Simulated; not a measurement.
# Run report: CH$_{4}$Cl$_{2}$Ge, geometry relaxation (part 2 of 2)

Continued. System: CH$_{4}$Cl$_{2}$Ge. Method: RKS PBE0-D4/def2-TZVP. The geometry is a transition state displaced along its imaginary mode. The reaction was set up to form Ge1–H4 and Ge1–C5 and to break H4–C5 (atoms counted from 1 in the order of the input); sticks are drawn by distance alone.

Geometry of the input (Å):
```
Ge 0.9252  -1.2450  0.1884
Cl -1.1602  -1.4284  1.3751
Cl 0.2016  -1.7768  -1.8239
H  -0.4650  -0.0806  0.5289
C  0.0959  0.8583  0.0434
H  0.7963  0.9760  -0.8188
H  0.4658  1.4731  0.8617
H  -0.8596  1.2234  -0.3548
```

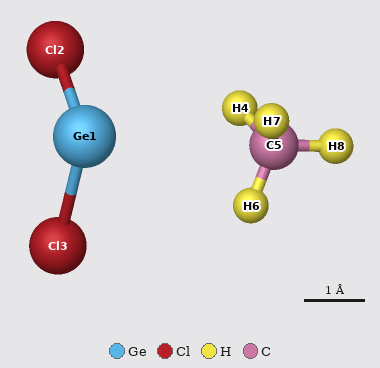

Fig. 1: The geometry at step 24 of the log (ball-and-stick view, seen on its broad side; atoms are numbered from 1 in the order of the input).

Trajectory as extended XYZ, continued:
```
8
Properties=species:S:1:pos:R:3:forces:R:3 step=10 energy=-82652.87020
Ge    0.9227   -1.9353    0.3053    0.0013   0.0028  -0.0020
Cl   -0.9264   -2.4644    1.3447   -0.0010  -0.0029   0.0004
Cl    0.3071   -2.2946   -1.7607    0.0029  -0.0032   0.0047
H    -0.7159    0.6010    0.4915   -0.0046   0.0068   0.0000
C    -0.0566    1.3352    0.0257   -0.0099   0.0021  -0.0108
H     0.5403    0.8697   -0.7604   -0.0006   0.0054  -0.0035
H     0.5988    1.7723    0.7782    0.0043  -0.0071   0.0012
H    -0.6700    2.1160   -0.4243    0.0076  -0.0041   0.0101
8
Properties=species:S:1:pos:R:3:forces:R:3 step=11 energy=-82652.85666 accepted=F
Ge    0.9339   -1.8656    0.3400   -0.0634  -0.0442  -0.0753
Cl   -0.9106   -2.4645    1.3541    0.0339   0.0159  -0.0074
Cl    0.3842   -2.3471   -1.7276    0.0360   0.0294   0.0897
H    -0.8173    0.6301    0.4155    0.1311   0.1614  -0.0051
C    -0.0758    1.3302    0.0109    0.0419   0.3839   0.0547
H     0.4175    0.8758   -0.8605   -0.0839   0.1822   0.2022
H     0.6744    1.5912    0.7867   -0.4597  -0.1640  -0.4691
H    -0.6064    2.2498   -0.3192    0.3640  -0.5647   0.2103
8
Properties=species:S:1:pos:R:3:forces:R:3 step=12 energy=-82652.87210
Ge    0.9278   -1.9100    0.3204    0.0030   0.0017   0.0025
Cl   -0.9187   -2.4627    1.3521   -0.0016  -0.0014   0.0016
Cl    0.3342   -2.3062   -1.7450    0.0026  -0.0028  -0.0007
H    -0.7558    0.6097    0.4558   -0.0035   0.0018  -0.0017
C    -0.0646    1.3316    0.0178    0.0013  -0.0056  -0.0056
H     0.4957    0.8767   -0.8007   -0.0055   0.0018  -0.0037
H     0.6229    1.6954    0.7807    0.0028  -0.0039   0.0027
H    -0.6416    2.1655   -0.3811    0.0010   0.0084   0.0050
8
Properties=species:S:1:pos:R:3:forces:R:3 step=13 energy=-82652.87286
Ge    0.9351   -1.8889    0.3400    0.0016  -0.0006  -0.0048
Cl   -0.9108   -2.4617    1.3620    0.0005   0.0007  -0.0045
Cl    0.3709   -2.3231   -1.7271    0.0022   0.0006   0.0127
H    -0.8035    0.6235    0.4133    0.0302   0.0479  -0.0097
C    -0.0749    1.3298    0.0080    0.0223   0.1211   0.0172
H     0.4383    0.8898   -0.8518   -0.0366   0.0527   0.0611
H     0.6524    1.6024    0.7809   -0.1330  -0.0515  -0.1435
H    -0.6075    2.2282   -0.3253    0.1128  -0.1710   0.0715
8
Properties=species:S:1:pos:R:3:forces:R:3 step=14 energy=-82652.87477
Ge    0.9480   -1.8903    0.3512   -0.0345  -0.0097  -0.0170
Cl   -0.9064   -2.4608    1.3595    0.0135   0.0070   0.0137
Cl    0.3796   -2.3252   -1.7146    0.0231   0.0062   0.0053
H    -0.8244    0.6353    0.3979    0.0183   0.0191  -0.0073
C    -0.0803    1.3303    0.0036    0.0072   0.0349  -0.0005
H     0.4141    0.8990   -0.8696   -0.0226   0.0200   0.0266
H     0.6578    1.5638    0.7740   -0.0540  -0.0139  -0.0528
H    -0.5885    2.2477   -0.3021    0.0490  -0.0635   0.0320
8
Properties=species:S:1:pos:R:3:forces:R:3 step=15 energy=-82652.87119 accepted=F
Ge    0.9426   -1.8872    0.3683    0.1200   0.0528   0.0516
Cl   -0.8992   -2.4395    1.4105   -0.0255  -0.0201  -0.1095
Cl    0.4522   -2.3161   -1.7194   -0.0928  -0.0280   0.0587
H    -0.8845    0.6611    0.3522    0.0224   0.0180   0.0039
C    -0.0957    1.3234   -0.0096    0.0076   0.0140  -0.0140
H     0.3364    0.9216   -0.9284   -0.0165   0.0217   0.0287
H     0.6798    1.4356    0.7514   -0.0524  -0.0044  -0.0399
H    -0.5315    2.3011   -0.2251    0.0373  -0.0539   0.0205
8
Properties=species:S:1:pos:R:3:forces:R:3 step=16 energy=-82652.87624
Ge    0.9508   -1.8776    0.3627   -0.0016   0.0019  -0.0010
Cl   -0.9040   -2.4479    1.3700    0.0033   0.0009  -0.0069
Cl    0.4079   -2.3222   -1.7074    0.0006  -0.0011   0.0096
H    -0.8513    0.6440    0.3771    0.0064   0.0092   0.0005
C    -0.0873    1.3243   -0.0026    0.0069   0.0124  -0.0064
H     0.3751    0.9074   -0.8992   -0.0126   0.0136   0.0136
H     0.6707    1.5004    0.7625   -0.0275  -0.0062  -0.0248
H    -0.5620    2.2716   -0.2631    0.0246  -0.0307   0.0154
8
Properties=species:S:1:pos:R:3:forces:R:3 step=17 energy=-82652.87693
Ge    0.9584   -1.8603    0.3802    0.0182   0.0064   0.0095
Cl   -0.9031   -2.4305    1.3745   -0.0043  -0.0031  -0.0146
Cl    0.4452   -2.3209   -1.6937   -0.0114  -0.0042   0.0069
H    -0.8861    0.6580    0.3560    0.0139   0.0185   0.0071
C    -0.0967    1.3166   -0.0104    0.0245   0.0578  -0.0026
H     0.3191    0.9180   -0.9387   -0.0162   0.0351   0.0453
H     0.6897    1.4175    0.7429   -0.0757  -0.0124  -0.0721
H    -0.5265    2.3016   -0.2109    0.0509  -0.0981   0.0205
8
Properties=species:S:1:pos:R:3:forces:R:3 step=18 energy=-82652.87747
Ge    0.9636   -1.8638    0.3849    0.0069   0.0038   0.0061
Cl   -0.9013   -2.4320    1.3740    0.0001  -0.0007  -0.0099
Cl    0.4494   -2.3217   -1.6892   -0.0054  -0.0024   0.0049
H    -0.8944    0.6653    0.3516    0.0122   0.0095   0.0030
C    -0.0991    1.3178   -0.0122    0.0074   0.0258  -0.0081
H     0.3093    0.9236   -0.9448   -0.0116   0.0175   0.0261
H     0.6900    1.4029    0.7380   -0.0397  -0.0041  -0.0355
H    -0.5175    2.3080   -0.2024    0.0301  -0.0495   0.0135
8
Properties=species:S:1:pos:R:3:forces:R:3 step=19 energy=-82652.87789
Ge    0.9713   -1.8609    0.3948   -0.0031  -0.0003   0.0029
Cl   -0.9004   -2.4268    1.3722    0.0027   0.0012  -0.0022
Cl    0.4627   -2.3190   -1.6804    0.0014  -0.0005  -0.0002
H    -0.9103    0.6755    0.3447    0.0105   0.0042   0.0002
C    -0.1038    1.3154   -0.0160   -0.0030   0.0104  -0.0071
H     0.2843    0.9300   -0.9601   -0.0072   0.0059   0.0122
H     0.6950    1.3670    0.7260   -0.0180   0.0010  -0.0143
H    -0.4987    2.3187   -0.1813    0.0168  -0.0218   0.0084
8
Properties=species:S:1:pos:R:3:forces:R:3 step=20 energy=-82652.87811
Ge    0.9767   -1.8589    0.4054    0.0025   0.0012   0.0064
Cl   -0.9018   -2.4205    1.3720    0.0012   0.0002  -0.0060
Cl    0.4830   -2.3163   -1.6734   -0.0031  -0.0014  -0.0002
H    -0.9264    0.6873    0.3406    0.0078   0.0012   0.0007
C    -0.1092    1.3131   -0.0200    0.0004   0.0130  -0.0026
H     0.2537    0.9365   -0.9774   -0.0054   0.0041   0.0103
H     0.7022    1.3287    0.7102   -0.0164   0.0011  -0.0135
H    -0.4782    2.3302   -0.1574    0.0129  -0.0195   0.0049
8
Properties=species:S:1:pos:R:3:forces:R:3 step=21 energy=-82652.87818
Ge    0.9829   -1.8558    0.4171   -0.0107  -0.0053  -0.0018
Cl   -0.9070   -2.4138    1.3629    0.0034   0.0020   0.0062
Cl    0.5009   -2.3128   -1.6646    0.0077   0.0022  -0.0042
H    -0.9360    0.6962    0.3451    0.0037   0.0015   0.0032
C    -0.1134    1.3104   -0.0229    0.0155   0.0213   0.0018
H     0.2233    0.9381   -0.9916   -0.0059   0.0114   0.0188
H     0.7120    1.3002    0.6924   -0.0263  -0.0010  -0.0242
H    -0.4626    2.3375   -0.1386    0.0127  -0.0320   0.0002
8
Properties=species:S:1:pos:R:3:forces:R:3 step=22 energy=-82652.87821
Ge    0.9856   -1.8644    0.4258    0.0014   0.0023   0.0063
Cl   -0.9103   -2.4152    1.3645    0.0037   0.0004  -0.0109
Cl    0.5210   -2.3118   -1.6619   -0.0059  -0.0010   0.0042
H    -0.9471    0.7101    0.3474    0.0126   0.0032   0.0001
C    -0.1177    1.3122   -0.0258    0.0116   0.0134   0.0041
H     0.1974    0.9444   -1.0033   -0.0073   0.0095   0.0189
H     0.7182    1.2771    0.6767   -0.0271  -0.0006  -0.0210
H    -0.4471    2.3475   -0.1236    0.0109  -0.0271  -0.0016
8
Properties=species:S:1:pos:R:3:forces:R:3 step=23 energy=-82652.87830
Ge    0.9843   -1.8614    0.4253   -0.0028  -0.0005   0.0016
Cl   -0.9122   -2.4148    1.3606    0.0024   0.0007  -0.0030
Cl    0.5183   -2.3102   -1.6618    0.0000   0.0002   0.0010
H    -0.9421    0.7067    0.3520    0.0063   0.0017   0.0003
C    -0.1165    1.3113   -0.0248    0.0031   0.0049   0.0018
H     0.2002    0.9404   -1.0002   -0.0035   0.0032   0.0066
H     0.7193    1.2844    0.6772   -0.0098   0.0000  -0.0076
H    -0.4514    2.3437   -0.1284    0.0043  -0.0102  -0.0008
8
Properties=species:S:1:pos:R:3:forces:R:3 step=24 energy=-82652.87834
Ge    0.9828   -1.8599    0.4278   -0.0032  -0.0013  -0.0007
Cl   -0.9173   -2.4144    1.3546    0.0007   0.0002   0.0009
Cl    0.5233   -2.3077   -1.6611    0.0023   0.0005  -0.0005
H    -0.9380    0.7067    0.3616    0.0011   0.0011   0.0009
C    -0.1161    1.3105   -0.0242    0.0010  -0.0019   0.0008
H     0.1935    0.9356   -1.0001   -0.0010   0.0002   0.0001
H     0.7246    1.2875    0.6714    0.0004   0.0001  -0.0005
H    -0.4526    2.3418   -0.1301   -0.0012   0.0010  -0.0009
8
Properties=species:S:1:pos:R:3:forces:R:3 step=25 energy=-82652.87842
Ge    0.9793   -1.8594    0.4349   -0.0043  -0.0020  -0.0043
Cl   -0.9306   -2.4151    1.3405   -0.0003  -0.0003   0.0039
Cl    0.5399   -2.3034   -1.6593    0.0046   0.0007   0.0000
H    -0.9304    0.7106    0.3860    0.0024   0.0067  -0.0024
C    -0.1162    1.3098   -0.0232    0.0024  -0.0198   0.0016
H     0.1721    0.9251   -1.0018   -0.0002  -0.0001   0.0022
H     0.7389    1.2922    0.6546    0.0052  -0.0010   0.0006
H    -0.4530    2.3402   -0.1318   -0.0097   0.0158  -0.0017
8
Properties=species:S:1:pos:R:3:forces:R:3 step=26 energy=-82652.87831 accepted=F
Ge    0.9706   -1.8607    0.4512   -0.0172  -0.0067  -0.0156
Cl   -0.9615   -2.4192    1.3081    0.0092   0.0019   0.0005
Cl    0.5813   -2.2959   -1.6558    0.0079   0.0028   0.0143
H    -0.9134    0.7231    0.4442    0.0600   0.0524  -0.0395
C    -0.1168    1.3097   -0.0207    0.0154  -0.0998   0.0114
H     0.1201    0.9007   -1.0055   -0.0108   0.0198   0.0682
H     0.7727    1.3038    0.6145   -0.0389  -0.0090  -0.0370
H    -0.4530    2.3386   -0.1361   -0.0255   0.0386  -0.0023
8
Properties=species:S:1:pos:R:3:forces:R:3 step=27 energy=-82652.87850
Ge    0.9742   -1.8602    0.4415   -0.0044  -0.0020  -0.0061
Cl   -0.9453   -2.4179    1.3257    0.0011  -0.0004   0.0009
Cl    0.5595   -2.3010   -1.6586    0.0034   0.0006   0.0046
H    -0.9214    0.7166    0.4142    0.0139   0.0178  -0.0101
C    -0.1162    1.3101   -0.0216    0.0054  -0.0357   0.0052
H     0.1487    0.9129   -1.0024   -0.0016   0.0032   0.0151
H     0.7547    1.3001    0.6364   -0.0036  -0.0031  -0.0086
H    -0.4542    2.3394   -0.1353   -0.0141   0.0195  -0.0012
8
Properties=species:S:1:pos:R:3:forces:R:3 step=28 energy=-82652.87852
Ge    0.9705   -1.8613    0.4459   -0.0067  -0.0027  -0.0080
Cl   -0.9556   -2.4212    1.3147    0.0039   0.0004  -0.0017
Cl    0.5735   -2.3006   -1.6583    0.0028   0.0010   0.0091
H    -0.9150    0.7222    0.4348    0.0276   0.0283  -0.0186
C    -0.1162    1.3109   -0.0203    0.0078  -0.0462   0.0085
H     0.1320    0.9039   -1.0019   -0.0037   0.0078   0.0304
H     0.7659    1.3066    0.6235   -0.0171  -0.0052  -0.0195
H    -0.4551    2.3394   -0.1385   -0.0147   0.0166  -0.0002
8
Properties=species:S:1:pos:R:3:forces:R:3 step=29 energy=-82652.87858
Ge    0.9691   -1.8619    0.4455   -0.0033  -0.0012  -0.0043
Cl   -0.9575   -2.4233    1.3122    0.0031   0.0001  -0.0038
Cl    0.5771   -2.3025   -1.6592    0.0003   0.0002   0.0076
H    -0.9135    0.7257    0.4405    0.0169   0.0188  -0.0119
C    -0.1162    1.3117   -0.0195    0.0048  -0.0267   0.0069
H     0.1288    0.9005   -0.9997   -0.0015   0.0040   0.0182
H     0.7678    1.3098    0.6214   -0.0105  -0.0038  -0.0133
H    -0.4555    2.3400   -0.1412   -0.0098   0.0085   0.0006
8
Properties=species:S:1:pos:R:3:forces:R:3 step=30 energy=-82652.87835 accepted=F
Ge    0.9661   -1.8618    0.4515   -0.0424  -0.0167  -0.0142
Cl   -0.9754   -2.4376    1.2755    0.0158   0.0100   0.0226
Cl    0.6008   -2.3147   -1.6549    0.0264   0.0084  -0.0085
H    -0.9005    0.7501    0.4898    0.0069   0.0012  -0.0024
C    -0.1163    1.3166   -0.0137   -0.0127   0.0339  -0.0047
H     0.0948    0.8741   -0.9880   -0.0013   0.0014   0.0067
H     0.7882    1.3304    0.5971   -0.0074  -0.0005  -0.0054
H    -0.4576    2.3430   -0.1574    0.0147  -0.0377   0.0060
8
Properties=species:S:1:pos:R:3:forces:R:3 step=31 energy=-82652.87868
Ge    0.9646   -1.8618    0.4472    0.0013   0.0005   0.0020
Cl   -0.9671   -2.4286    1.2984    0.0007   0.0000  -0.0037
Cl    0.5930   -2.3077   -1.6597   -0.0019  -0.0006   0.0015
H    -0.9073    0.7374    0.4647    0.0032   0.0019  -0.0010
C    -0.1163    1.3137   -0.0167   -0.0021   0.0047  -0.0013
H     0.1110    0.8879   -0.9946   -0.0009   0.0008   0.0042
H     0.7782    1.3180    0.6085   -0.0026  -0.0005  -0.0029
H    -0.4562    2.3412   -0.1477    0.0022  -0.0068   0.0012
8
Properties=species:S:1:pos:R:3:forces:R:3 step=32 energy=-82652.87872
Ge    0.9593   -1.8620    0.4522   -0.0055  -0.0024   0.0004
Cl   -0.9829   -2.4339    1.2762    0.0045   0.0020  -0.0015
Cl    0.6163   -2.3117   -1.6589    0.0012   0.0010   0.0012
H    -0.8966    0.7518    0.5011    0.0195   0.0094  -0.0101
C    -0.1166    1.3155   -0.0132   -0.0060  -0.0010  -0.0033
H     0.0829    0.8695   -0.9889   -0.0041   0.0077   0.0216
H     0.7950    1.3294    0.5874   -0.0160  -0.0023  -0.0103
H    -0.4573    2.3414   -0.1559    0.0064  -0.0146   0.0019
8
Properties=species:S:1:pos:R:3:forces:R:3 step=33 energy=-82652.87875
Ge    0.9586   -1.8615    0.4530   -0.0048  -0.0025  -0.0005
Cl   -0.9854   -2.4335    1.2723    0.0030   0.0017   0.0002
Cl    0.6199   -2.3115   -1.6587    0.0020   0.0012   0.0005
H    -0.8943    0.7539    0.5069    0.0081   0.0025  -0.0033
C    -0.1167    1.3153   -0.0126   -0.0052   0.0031  -0.0027
H     0.0783    0.8659   -0.9872   -0.0014   0.0022   0.0081
H     0.7972    1.3309    0.5838   -0.0053  -0.0014  -0.0035
H    -0.4575    2.3406   -0.1575    0.0036  -0.0068   0.0012
8
Properties=species:S:1:pos:R:3:forces:R:3 step=34 energy=-82652.87878
Ge    0.9562   -1.8618    0.4558   -0.0025  -0.0017  -0.0009
Cl   -0.9931   -2.4334    1.2626    0.0016   0.0010   0.0000
Cl    0.6317   -2.3111   -1.6583    0.0012   0.0010   0.0012
H    -0.8886    0.7597    0.5231    0.0046   0.0014  -0.0021
C    -0.1171    1.3153   -0.0113   -0.0030  -0.0014  -0.0018
H     0.0641    0.8576   -0.9845   -0.0004   0.0006   0.0047
H     0.8046    1.3340    0.5727   -0.0020  -0.0013  -0.0018
H    -0.4578    2.3398   -0.1603    0.0005   0.0005   0.0006
8
Properties=species:S:1:pos:R:3:forces:R:3 step=35 energy=-82652.87880
Ge    0.9538   -1.8631    0.4611   -0.0008  -0.0007  -0.0016
Cl   -1.0032   -2.4329    1.2501    0.0006   0.0001  -0.0005
Cl    0.6480   -2.3092   -1.6566    0.0003   0.0006   0.0023
H    -0.8815    0.7669    0.5431    0.0051   0.0036  -0.0041
C    -0.1180    1.3151   -0.0102    0.0001  -0.0023  -0.0012
H     0.0435    0.8485   -0.9827   -0.0008   0.0022   0.0077
H     0.8145    1.3347    0.5566   -0.0056  -0.0007  -0.0044
H    -0.4572    2.3399   -0.1616    0.0010  -0.0030   0.0017
8
Properties=species:S:1:pos:R:3:forces:R:3 step=36 energy=-82652.87881
Ge    0.9534   -1.8637    0.4636    0.0006   0.0001  -0.0011
Cl   -1.0062   -2.4324    1.2466   -0.0001  -0.0003  -0.0007
Cl    0.6537   -2.3076   -1.6553   -0.0004   0.0002   0.0020
H    -0.8797    0.7690    0.5482    0.0016   0.0018  -0.0021
C    -0.1185    1.3149   -0.0103    0.0010  -0.0029  -0.0008
H     0.0357    0.8469   -0.9832   -0.0003   0.0007   0.0037
H     0.8176    1.3326    0.5505   -0.0020  -0.0001  -0.0021
H    -0.4560    2.3403   -0.1603   -0.0003   0.0005   0.0012
8
Properties=species:S:1:pos:R:3:forces:R:3 step=37 energy=-82652.87880 accepted=F
Ge    0.9540   -1.8641    0.4697   -0.0066  -0.0024  -0.0043
Cl   -1.0113   -2.4325    1.2384    0.0015   0.0010   0.0049
Cl    0.6632   -2.3046   -1.6511    0.0049   0.0014  -0.0006
H    -0.8771    0.7732    0.5573    0.0016   0.0012  -0.0021
C    -0.1196    1.3144   -0.0107    0.0031  -0.0056  -0.0006
H     0.0201    0.8449   -0.9851   -0.0011   0.0019   0.0046
H     0.8235    1.3269    0.5384   -0.0033   0.0006  -0.0020
H    -0.4528    2.3417   -0.1568   -0.0002   0.0020   0.0001
8
Properties=species:S:1:pos:R:3:forces:R:3 step=38 energy=-82652.87881
Ge    0.9532   -1.8637    0.4665    0.0016   0.0007   0.0010
Cl   -1.0082   -2.4328    1.2445   -0.0004  -0.0004  -0.0011
Cl    0.6587   -2.3054   -1.6535   -0.0011  -0.0004   0.0002
H    -0.8792    0.7709    0.5509   -0.0024  -0.0014   0.0015
C    -0.1191    1.3145   -0.0108    0.0000   0.0025  -0.0001
H     0.0281    0.8471   -0.9849    0.0002  -0.0011  -0.0028
H     0.8200    1.3280    0.5447    0.0018   0.0004   0.0011
H    -0.4536    2.3414   -0.1575    0.0004  -0.0003   0.0002
```

Key numbers:

- outcome: converged
- total energy: −82652.8788 eV
- mean-field energy: −82652.7164 eV
- dispersion energy: −0.1624 eV
- SCF solution under orbital rotations: stable
- largest force (length of the vector) at the end: 0.003 eV/Å
- dipole moment: 2.08 D
- wall time: 1.9 min (CPU time 7 min)
- peak memory: 0.52 GiB

Hardware: 4 threads of Arm Neoverse V1. The host was shared with other jobs. The program was a development build.
